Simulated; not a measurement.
# GeF2 (model cell, started as CdI2 type): a soft mode frozen in

Aim: this structure of GeF2 (model cell, started as CdI2 type) is to be tested for unstable modes, and one is followed downhill.

Method: DFT PBEsol, scalar-relativistic, plane waves, PAW.

The structure was built from a prototype and need not be the compound's stable phase.

### 1. The starting structure

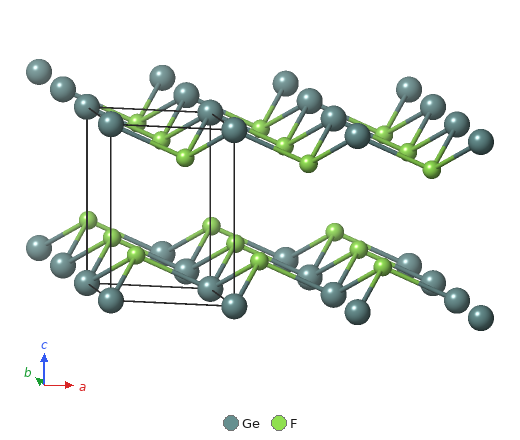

The starting structure, seen slightly off an axis (germanium teal, fluorine green). 3×3×1 cells are drawn. Bonds to atoms that aren't drawn are left out. Some periodic images of atoms are drawn too.

### 2. Phonons on a q mesh

The cell comes from relaxations at this level that are not shown. Stability and thermal properties need the whole zone. Linear response on a 3×3×2 q mesh gives force constants as far as a supercell of that size would, and the tensors from the zone-centre run are typed in so that the long-range dipole term is interpolated apart.

File input.yaml:

```yaml
crystal:
  lattice:
    - [3.5375511125, 0.0, 0.0]
    - [-1.7687755563, 3.0636091306, 0.0]
    - [0.0, 0.0, 4.8089206362]
  atoms:
    - { symbol: Ge, position: [0.0, 0.0, 0.0] }
    - { symbol: F, position: [0.3333333333, 0.6666666667, 0.2018225846] }
    - { symbol: F, position: [0.6666666667, 0.3333333333, 0.7981774154] }
kpoints:
  mp_grid: { grid: [9, 9, 6] }
hamiltonian:
  xc: pbesol
scf:
  occupations: { method: fixed }
output:
  eigenvalues: true
phonons:
  method: dfpt
  qmesh: [3, 3, 2]
  temperatures: { t_max: 1000, t_step: 50 }
  qpath:
    path:
      - [[0.0, 0.0, 0.0], [0.5, 0.0, 0.0], [0.33333333, 0.33333333, 0.0], [0.0, 0.0, 0.0], [0.0, 0.0, 0.5], [0.5, 0.0, 0.5], [0.33333333, 0.33333333, 0.5], [0.0, 0.0, 0.5]]
      - [[0.5, 0.0, 0.5], [0.5, 0.0, 0.0]]
      - [[0.33333333, 0.33333333, 0.5], [0.33333333, 0.33333333, 0.0]]
    npoints: 10
  non_analytic_term:
    high_frequency_dielectric_tensor: [[3.4627, 0.0, 0.0], [0.0, 3.4627, 0.0], [0.0, 0.0, 2.1857]]
    born_effective_charges:
      - { species: Ge, tensor: [[4.0551, 0.0, 0.0], [0.0, 4.0551, 0.0], [0.0, 0.0, 1.2723]] }
      - { species: F, tensor: [[-2.0275, 0.0, 0.0], [0.0, -2.0275, 0.0], [0.0, 0.0, -0.6361]] }
      - { species: F, tensor: [[-2.0275, 0.0, 0.0], [0.0, -2.0275, 0.0], [0.0, 0.0, -0.6361]] }
    source: "zone-centre run at this cell"
```

Run with:

```console
dft run input.yaml --threads 4 --pin off --max-ram 7168MiB --backend cpu --events-out ev --progress --plain --runs-dir out
```

Numbers of over 12 decimals in the logs are rounded to 6 here.

What it wrote:

```text
Warning: phonons: the dynamical matrix that this run interpolates holds no multipole term above the dipole-dipole one, and a site of this crystal is no centre of inversion, so its interpolated transverse optical and acoustic branches and sound speeds can stay off near Gamma, and the density of states and the thermodynamics with them. What a run solves at a wave vector of phonons.qpoints, Gamma apart, where the deck admits one, is free of this, and under fd what a larger phonons.supercell samples
Engine: dft, x86_64-unknown-linux-gnu
Pseudopotentials: kind: paw
Pseudopotential: Ge, paw, valence charge 14, recommended cutoff 420 eV (normal), Ge.paw
Pseudopotential: F, paw, valence charge 7, recommended cutoff 420 eV (normal), F.paw
Functional definition: PBEsol
  exchange = pbesol_x
  correlation = pbesol_c
Crystal: 3 atoms, lattice volume = 52.118 Å³
Basis set: ecut = 420 eV, 995 PW (Γ), exchange–correlation on 48×48×72 points (8 copies of the dense FFT grid, shifted against one another)
Bands: 18, of which v1, the nominal top of the filled ones, is band 14 counted from 1 (13 counted from 0)
Symmetry: 12 space group operations
k-points: 62 of 486
Non-local potential: Ge, projectors of the file, l = 0: 2, l = 1: 2, l = 2: 3, l = 3: 1
Non-local potential: F, projectors of the file, l = 0: 2, l = 1: 2, l = 2: 1
PAW form: soft (Blöchl's): semilocal exchange-correlation on the pseudo side does not see the compensation charge
PAW frozen core: Ge, regenerated for the run's functional, and the local potential with it (the file was generated under x = pbe(κ = 0.804, μ = 0.219515), c = pbe(β = 0.066725))
PAW frozen core: F, regenerated for the run's functional, and the local potential with it (the file was generated under x = pbe(κ = 0.804, μ = 0.219515), c = pbe(β = 0.066725))
PAW one-centre angular grid: Ge, 590 points (default); XC on 64 Gauss nodes
PAW one-centre angular grid: F, 110 points (default); XC on 64 Gauss nodes
Initial density: superposition of atomic densities (neutral atoms: chi_scale 0, normalization atom), corrected by the library's trained network
Initial wavefunctions: pseudopotential atomic-orbital guess
Functional: x = pbesol(κ = 0.804, μ = 0.123457), c = pbesol(β = 0.046)
SCF iter   1: F=—  HF=-5854.248180 eV  |F-HF|=—  |Δ(HF+E_count)|=         —  Δρ=9.04e-3  dr2=2.34e-2  ethr=1.77e-3  ⟨swp⟩=4.0  Hψ=4714  notcnv=0  defer=108
preconditioner: auto → Resta (q_TF=auto, 2.460 Å⁻¹)  ε∞=2.9  [insulator: Δε(μ)=2.121 eV  Ē_g=19.967 eV  n_scr=20 (ndim 8)  ℏωp=27.2 eV  f_vac=0.274  ε∞_Penn≈2.9]
SCF iter   2: F=—  HF=-5854.243570 eV  |F-HF|=—  |Δ(HF+E_count)|=   4.61e-3  Δρ=2.78e-3  dr2=2.21e-3  ethr=8.34e-5  ⟨swp⟩=2.1  Hψ=2157  notcnv=0  defer=116
SCF iter   3: F=—  HF=-5854.243382 eV  |F-HF|=—  |Δ(HF+E_count)|=   1.88e-4  Δρ=1.12e-3  dr2=2.50e-4  ethr=7.91e-6  ⟨swp⟩=2.0  Hψ=1605  notcnv=0  defer=116
SCF iter   4: F=—  HF=-5854.243823 eV  |F-HF|=—  |Δ(HF+E_count)|=   4.41e-4  Δρ=1.55e-4  dr2=1.13e-5  ethr=8.91e-7  ⟨swp⟩=2.0  Hψ=1682  notcnv=0  defer=116
SCF iter   5: F=—  HF=-5854.243842 eV  |F-HF|=—  |Δ(HF+E_count)|=   1.90e-5  Δρ=7.36e-5  dr2=2.71e-6  ethr=4.05e-8  ⟨swp⟩=2.0  Hψ=1978  notcnv=0  defer=62
SCF iter   6: F=—  HF=-5854.243850 eV  |F-HF|=—  |Δ(HF+E_count)|=   8.30e-6  Δρ=1.58e-5  dr2=1.25e-7  ethr=9.69e-9  ⟨swp⟩=2.0  Hψ=1984  notcnv=0  defer=60
SCF iter   7: F=—  HF=-5854.243850 eV  |F-HF|=—  |Δ(HF+E_count)|=   1.44e-7  Δρ=3.09e-6  dr2=4.37e-9  ethr=4.47e-10  ⟨swp⟩=2.0  Hψ=1984  notcnv=0  defer=61
SCF iter   8: F=—  HF=-5854.243850 eV  |F-HF|=—  |Δ(HF+E_count)|=   5.74e-9  Δρ=4.61e-7  dr2=1.03e-10  ethr=1.56e-11  ⟨swp⟩=2.0  Hψ=1566  notcnv=0  defer=61
SCF iter   9: F=-5854.243850 eV  HF=-5854.243850 eV  |F-HF|=9.09e-12  |Δ(HF+E_count)|=  1.06e-10  Δρ=1.16e-7  dr2=5.51e-12  ethr=1.00e-12  ⟨swp⟩=8.2  Hψ=5964  notcnv=0
SCF 1 converged in 9 iterations: F = -5854.243850 eV  dr2 = 5.51e-12
  greatest PAW one-centre occupation: 0.999 electrons in one spin orbital (limit 2), on the Ge atom at site 0 (counted from 0), in its partial waves of l = 2
NSCF: frozen V_eff on 62 k-points
NSCF: frozen V_eff on 140 k-points
DFPT response loops at q = (0, 0, 0) (fractional): preconditioner auto → none (the input reference at scf.mixing.eps_inf says where Resta's filter doesn't serve); β = 0.50; Broyden in place of MSR1
NSCF: frozen V_eff on 280 k-points
DFPT response loops at q = (0, 0, -0.5) (fractional): mixed as the last ones told, above
NSCF: frozen V_eff on 540 k-points
DFPT response loops at q = (0, 0.333333, 0) (fractional): mixed as the last ones told, above
NSCF: frozen V_eff on 540 k-points
DFPT response loops at q = (0, 0.333333, -0.5) (fractional): mixed as the last ones told, above
NSCF: frozen V_eff on 504 k-points
DFPT response loops at q = (0.333333, 0.333333, 0) (fractional): mixed as the last ones told, above
NSCF: frozen V_eff on 504 k-points
DFPT response loops at q = (0.333333, 0.333333, -0.5) (fractional): mixed as the last ones told, above
WARN: phonons: 21 modes above zero would be rigid motions if what is in doubt were free, and are counted in the zero-point energy, free energy, entropy and heat capacity. With what each adds to F at 1000 K, by the weight of its row in the mesh: 1.74 cm⁻¹ (-0.000 eV; rigid weight 1.000, of which rotation 0.000), 1.74 cm⁻¹ (-0.000 eV; rigid weight 1.000, of which rotation 0.000), 2.88 cm⁻¹ (-0.000 eV; rigid weight 1.000, of which rotation 0.000), 3.44 cm⁻¹ (-0.000 eV; rigid weight 1.000, of which rotation 0.000), 3.44 cm⁻¹ (-0.000 eV; rigid weight 1.000, of which rotation 0.000), 5.03 cm⁻¹ (-0.000 eV; [rest of the remark cut]
SCF converged after 9 iterations
Free energy (F): -5854.243850 eV
Harris-Foulkes:  -5854.243850 eV  (|F-HF|=9.09e-12)
Internal energy: -5854.243850 eV  (E = F + TS)
E sigma→0 (E₀):  -5854.243850 eV
Fermi energy:    2.706672 eV
--- Per-component energies (eV) ---
  E_band       = -305.680964
  E_kinetic    = 518.472491
  E_local      = -4163.161399  (includes V_loc(G=0)·N_el)
  E_nonlocal   = 559.731172
  E_hartree    = 1735.922439
  E_xc         = -230.926481
  E_vxc        = -265.396480  (∫ρ·V_xc dr)
  E_paw        = -2356.648288  (= ΣΔE_a)
  E_vpaw       = -427.176236  (= ΣTr[D̂ρ^β])
  E_aug_tail   = 0.004588  (compensation charges beyond the density's cutoff)
  E_ewald      = -1918.641194
  E_core_change = 1.002821  (= ΣΔE_core)
  E_smearing   = -0.000000  (= −TS)
  E_closure    = -0.000000  (closes the sum)
  Σ components = -5854.243850   (vs F -5854.243850, Δ=0.00e0)
--- Band table (eV; the first three rows and the last of 62) ---
  k-point 0: bands = [... 10 lower, -0.9692, -0.9692, -0.0928, 0.2574, 5.6498, 9.0985, 9.0985, 10.6482]
  k-point 1: bands = [... 10 lower, -0.9738, -0.9738, -0.3007, 0.5017, 5.4472, 9.0946, 9.0946, 11.1459]
  k-point 2: bands = [... 10 lower, -0.9852, -0.9852, -0.5206, 0.8041, 5.0820, 9.0869, 9.0869, 12.3401]
  k-point 61: bands = [... 10 lower, -1.5187, -0.2341, -0.2341, 2.7067, 7.4309, 8.4134, 8.4134, 13.1868]
--- Phonons (Γ-DFPT): 4 representative perturbations + reference (Σ response iterations 16) ---
  ASR residual: 9.033e-5 → 0.000e0 eV/Å²; symmetrization residual: 4.217e-6 eV/Å²
  ASR residual per site (eV/Å²): 1.29e-5 9.03e-5 9.03e-5
  Γ frequencies (cm⁻¹): -164.24 -164.24 0.00 0.00 0.00 223.61 223.61 237.11 261.07
--- Phonons (arbitrary-q DFPT): 6 irreducible q on the 3×3×2 mesh ---
  q = [0.0000, 0.0000, 0.0000] (star 1, of the zone-centre solve; hermiticity 1.64e-6, symmetrization 3.04e-10): -164.24 -164.24 -0.00 0.00 0.00 223.61 223.61 237.11 261.07
  q = [0.0000, 0.0000, -0.5000] (star 1, 4 solved perturbations in 404 linear systems a pass and spin channel, the states on 140 of 486 k-point pairs; hermiticity 1.01e-6, symmetrization 1.55e-9): -161.12 -161.12 8.50 8.50 12.98 221.66 221.66 260.45 290.61
  q = [0.0000, 0.3333, 0.0000] (star 6, 6 solved perturbations on 270 of 486 k-point pairs; hermiticity 7.12e-7, symmetrization 2.14e-9): -192.05 -133.57 62.28 85.72 139.04 180.79 210.70 268.66 361.22
  q = [0.0000, 0.3333, -0.5000] (star 6, 6 solved perturbations on 270 of 486 k-point pairs; hermiticity 1.03e-6, symmetrization 2.56e-9): -192.89 -133.58 67.57 84.24 129.71 182.55 227.91 249.39 335.46
  q = [0.3333, 0.3333, 0.0000] (star 2, 4 solved perturbations in 696 linear systems a pass and spin channel, the states on 252 of 486 k-point pairs; hermiticity 1.21e-5, symmetrization 4.07e-6): -194.88 -101.12 -101.12 58.43 148.26 148.26 233.64 233.64 340.83
  q = [0.3333, 0.3333, -0.5000] (star 2, 4 solved perturbations in 696 linear systems a pass and spin channel, the states on 252 of 486 k-point pairs; hermiticity 8.89e-6, symmetrization 2.91e-6): -191.61 -86.36 -86.36 73.05 154.77 154.77 222.87 222.87 333.81
  sum rule: each row above includes the acoustic sum rule's correction from the zone centre's row sums; it moved no ω² by more than (1.14 cm⁻¹)²
  mesh force constants: q→R imaginary residual 2.50e-16; ASR residual 9.033e-5 → 0.000e0 eV/Å²; symmetrization residual 5.329e-15 eV/Å²
  interpolated dispersion: 94 rows × 9 modes
  density of states and harmonic sums: on the 21×21×14 q-mesh, interpolated from the force constants of a 3×3×2 supercell (with the dipole–dipole term of supplied tensors)
  largest difference from the sums on the solved wave vectors: F 1.21e-1 eV, S 1.70e-4 and C_V 4.89e-5 eV/K
  zero-point energy: 0.078611 eV/cell   skipped modes (ω ≤ 0): 1098, of them read as no rigid motion or as one in doubt: 1095 (1.820e0 modes/cell left out, lowest -218.25 cm⁻¹)   rigid motions above zero, counted: 21   left out of the sums: 2.02e-1 of the cell's modes: C_V's classical limit lies that fraction below 3 k_B per atom; for a crystal, a wire or a layer, F and S can be off by more, and a phonons.interpolated_qmesh denser along its periods is the remedy for the sampling
```

Elapsed: 1.8 min, on 4 threads of AMD EPYC 7R13 (Zen 3), shared host; peak memory 0.91 GiB; 6.7 min of CPU time.

Numbers from this step:

* gap on the k-mesh: 2.205 eV
* volume per atom: 17.37 Å³
* sum-rule residual before enforcement: 9.03e-5 eV/Å²
* lowest frequency on the path: -218.9 cm⁻¹
* point group: -3m
* highest frequency on the path or at a solved wavevector: 390.8 cm⁻¹
* highest optical mode at the zone centre (no LO-TO term): 261.1 cm⁻¹
* lowest optical zone-centre mode: -164.2 cm⁻¹
* lowest mode on the q mesh (acoustic modes at Γ apart): -194.9 cm⁻¹

Frequencies (cm⁻¹) solved at each irreducible wavevector; negative means imaginary. Frequencies by wavevector, by row:

```csv
q in reciprocal lattice units,star,mode 1,mode 2,mode 3,mode 4,mode 5,mode 6,mode 7,mode 8,mode 9
0 0 0,1,-164.2,-164.2,0,0,0,223.6,223.6,237.1,261.1
0 0 -0.5,1,-161.1,-161.1,8.5,8.5,13,221.7,221.7,260.4,290.6
0 0.3333 0,6,-192.1,-133.6,62.3,85.7,139,180.8,210.7,268.7,361.2
0 0.3333 -0.5,6,-192.9,-133.6,67.6,84.2,129.7,182.6,227.9,249.4,335.5
0.3333 0.3333 0,2,-194.9,-101.1,-101.1,58.4,148.3,148.3,233.6,233.6,340.8
0.3333 0.3333 -0.5,2,-191.6,-86.4,-86.4,73,154.8,154.8,222.9,222.9,333.8
```

Interpolated from a 3×3×2 q mesh, with the LO-TO term (at Γ the limit along the path; where Γ stands inside the path, tables give the limit on arrival). Phonon branches along the path, in cm⁻¹:

```csv
point,branch 1,branch 2,branch 3,branch 4,branch 5,branch 6,branch 7,branch 8,branch 9
Γ,-164,0,0,0,224,224,237,261,391
M,-219,-216,58,114,150,181,202,284,354
K,-195,-101,-101,58,148,148,234,234,341
Γ,-164,0,0,0,224,224,237,261,391
A,-161,-161,8,8,13,222,222,260,291
L,-219,-212,66,111,155,180,207,265,350
H,-192,-86,-86,73,155,155,223,223,334
A,-161,-161,8,8,13,222,222,260,291
jump to L,-219,-212,66,111,155,180,207,265,350
M,-219,-216,58,114,150,181,202,284,354
jump to H,-192,-86,-86,73,155,155,223,223,334
K,-195,-101,-101,58,148,148,234,234,341
```

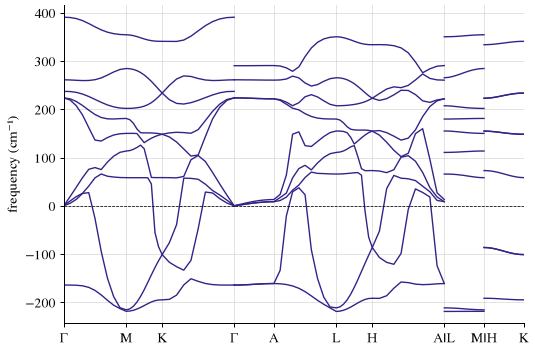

Phonon branches along the path.

Symmetry leaves 6 wavevectors to solve. The lowest mode among them, the acoustic zeros apart, lies at q = (0.333, 0.333, 0) and is imaginary, 194.9i cm⁻¹, so the energy falls along it. Between them the interpolated path dips to 219i cm⁻¹.

### 3. The mode frozen in, largest atomic shift 0 Å

The mode followed lies at q = (0.333, 0.333, 0) with frequency 194.9i cm⁻¹, the softest among the wavevectors solved. At small amplitude the distorted cell has space group no. 147 by a symmetry search on the positions. The undistorted cell that holds it gives the zero of energy on the same k mesh.

System of this step: GeF2 (model cell, started as CdI2 type). Symmetry: P-3m1, No. 164, trigonal system. The conventional cell has a = 3.538 Å, b = 3.538 Å, c = 4.809 Å, α = 90.00°, β = 90.00°, γ = 120.00°. Nearest to Ge lie 6 F at 2.26 Å. Nearest to F lie 3 Ge at 2.26 Å. Farther neighbours and most contacts between anions are not listed.

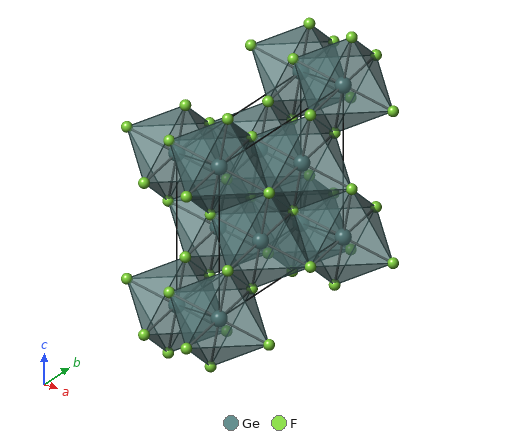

The cell of this step (germanium teal, fluorine green). Some periodic images of atoms are drawn too.

File input.yaml:

```yaml
crystal:
  lattice:
    - [0.0, 0.0, 4.8089206362]
    - [5.3063266687, 3.0636091307, 0.0]
    - [-1.0e-10, 6.1272182612, 0.0]
  atoms:
    - { symbol: Ge, position: [0.0, 0.3333333333, 0.3333333333] }
    - { symbol: Ge, position: [0.0, 0.6666666667, 0.6666666667] }
    - { symbol: Ge, position: [0.0, 0.0, 1.0] }
    - { symbol: F, position: [0.2018225846, 0.0, 0.3333333333] }
    - { symbol: F, position: [0.2018225846, 0.3333333333, 0.6666666667] }
    - { symbol: F, position: [0.2018225846, 0.6666666667, 1.0] }
    - { symbol: F, position: [0.7981774154, 0.3333333333, 1.0] }
    - { symbol: F, position: [0.7981774154, 0.6666666667, 0.3333333333] }
    - { symbol: F, position: [0.7981774154, 0.0, 0.6666666667] }
kpoints:
  mp_grid: { grid: [6, 6, 6] }
hamiltonian:
  xc: pbesol
scf:
  occupations: { method: gaussian, width: 0.02 }
output:
  forces: true
  stress: true
  eigenvalues: true
```

What it wrote:

```text
[...]
Crystal: 9 atoms, lattice volume = 156.353 Å³
Basis set: ecut = 420 eV, 3011 PW (Γ), exchange–correlation on 72×90×90 points (8 copies of the dense FFT grid, shifted against one another)
Bands: 51, of which v1, the nominal top of the filled ones, is band 42 counted from 1 (41 counted from 0)
Symmetry: 36 space group operations
[...]
k-points: 34 of 216
[...]
k-point 0: bands = [... 38 lower, -0.0928, 0.2574, 2.6794, 2.6794, 5.6497, 8.1066, 8.1066, 8.3226, ... 3 higher]
  k-point 1: bands = [... 38 lower, -0.0827, 0.5930, 2.5915, 2.6054, 5.8368, 7.4638, 7.7751, 7.8951, ... 3 higher]
  k-point 2: bands = [... 38 lower, -0.0927, 1.2376, 2.3195, 2.4561, 6.3162, 6.8005, 7.4662, 7.4804, ... 3 higher]
  k-point 33: bands = [... 38 lower, -0.3414, 2.0459, 2.0459, 2.0459, 6.1468, 6.1468, 6.1468, 8.0111, ... 3 higher]
[key lines of the parts left out:]
SCF converged after 7 iterations
Free energy (F): -17562.731600 eV
Fermi energy:    3.809249 eV
P = ⅓ Tr σ = -0.0015 GPa (-0.015 kbar)
```

Run time: 3 s. Hardware: 4 threads; peak memory 0.63 GiB.

Numbers from this step:

- pressure: -0.001497 GPa
- energy from the undistorted cell: 0 meV/atom

At this level the gap is 2.21 eV on the k-mesh of the self-consistent run, which can miss the band edges.

### 4. The mode frozen in, largest atomic shift 0.45 Å

The atoms are moved along the unstable eigenvector, the largest shift by 0.45 Å, with the cell fixed.

File input.yaml:

```yaml
crystal:
  lattice:
    - [0.0, 0.0, 4.8089206362]
    - [5.3063266687, 3.0636091307, 0.0]
    - [-1.0e-10, 6.1272182612, 0.0]
  atoms:
    - { symbol: Ge, position: [6.78e-08, 0.3333333333, 0.3333333333] }
    - { symbol: Ge, position: [-0.0028047031, 0.6666660855, 0.6666672478] }
    - { symbol: Ge, position: [0.0028047371, 5.812e-07, 0.9999994188] }
    - { symbol: F, position: [0.2018227605, -0.042402023, 0.4181344944] }
    - { symbol: F, position: [0.2018224087, 0.4181344945, 0.6242677194] }
    - { symbol: F, position: [0.2018225846, 0.6242613761, 0.9576008623] }
    - { symbol: F, position: [0.7981775913, 0.2485321721, 1.0423974086] }
    - { symbol: F, position: [0.7981772395, 0.7090656139, 0.2485321722] }
    - { symbol: F, position: [0.7981774154, 0.042403752, 0.709067343] }
kpoints:
  mp_grid: { grid: [6, 6, 6] }
hamiltonian:
  xc: pbesol
scf:
  occupations: { method: gaussian, width: 0.02 }
output:
  forces: true
  stress: true
  eigenvalues: true
```

What it wrote:

```text
[...]
k-point 0: bands = [... 38 lower, -0.6644, 0.2305, 2.2290, 2.7327, 5.7225, 7.3726, 7.3726, 8.6044, ... 3 higher]
  k-point 1: bands = [... 38 lower, -0.6392, 0.4825, 2.1786, 2.6905, 5.8523, 7.1845, 7.2967, 8.6342, ... 3 higher]
  k-point 2: bands = [... 38 lower, -0.6066, 0.9282, 2.1008, 2.5726, 6.1214, 6.8709, 7.2147, 8.2479, ... 3 higher]
  k-point 43: bands = [... 38 lower, -0.5975, 1.2107, 2.4074, 2.4074, 5.5380, 6.8649, 6.8649, 8.2625, ... 3 higher]
[key lines of the parts left out:]
SCF converged after 8 iterations
Free energy (F): -17563.575659 eV
Fermi energy:    3.828110 eV
P = ⅓ Tr σ = 1.6790 GPa (16.790 kbar)
```

The job ended after 4.8 s (4 threads; peak memory 0.67 GiB; 18 s of CPU time).

This step gave:

```yaml
pressure: 1.679 GPa
gap_on_the_k_mesh: 2.179 eV
energy_from_the_undistorted_cell: -93.78 meV/atom
```

The energy, extrapolated to zero smearing, is -93.78 meV/atom against the undistorted cell.

The run ends at a pressure of 1.68 GPa, with forces up to 1.0 eV/Å.

### 5. Energy along the mode, all amplitudes (two of the runs are shown above)

An imaginary frequency means negative curvature, so the energy should fall and then rise again as anharmonic terms take over.

This step gave:

```
depth at the lowest point sampled  : 93.78 meV/atom
largest atomic shift at that point : 0.45 Å
```

The energy from the parent by largest atomic shift:

```csv
largest atomic shift (Å),energy from the parent (meV/atom)
0.000,0
0.040,-1.41
0.080,-5.55
0.140,-16.3
0.220,-36.9
0.320,-66.1
0.450,-93.8
0.600,-80.7
```

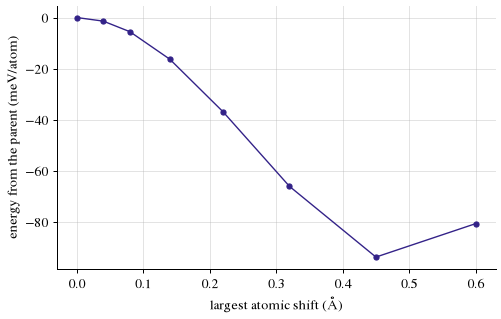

Energy from the parent against largest atomic shift.

Displacement at unit largest shift by atom:

```csv
atom,x (Å),y (Å),z (Å),size
Ge1,0.00,0.00,0.00,0.00
Ge2,0.00,0.00,-0.03,0.03
Ge3,0.00,0.00,0.03,0.03
F4,-0.50,0.87,0.00,1.00
F5,1.00,0.00,0.00,1.00
F6,-0.50,-0.87,0.00,1.00
F7,-1.00,0.00,0.00,1.00
F8,0.50,-0.87,0.00,1.00
F9,0.50,0.87,0.00,1.00
```

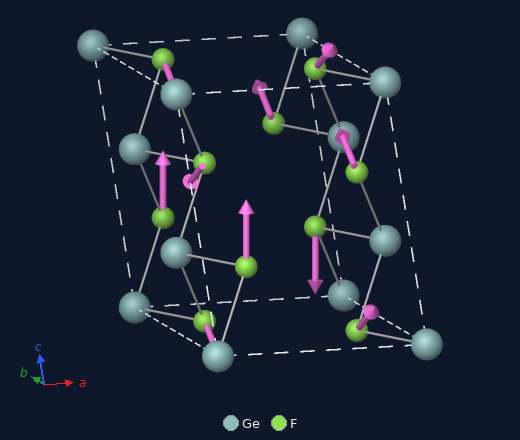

Displacement at unit largest shift as arrows, the longest 1 Å. Some periodic images of atoms are drawn too.

The lowest of the steps tried is at 0.45 Å, 93.8 meV/atom below the parent; the bottom of the well need not coincide with a step.

(Part 1 of 2 ends here.)

[Logs are printed without paths, hosts, clocks, repeated set-up lines and the standing remarks that a program may print on its own settings, such as how far it seeks lower states.]

[Hosts, paths, dates, database ids (printed as entryN), source tags and the programs' standing remarks are cut or masked in the printed files.]
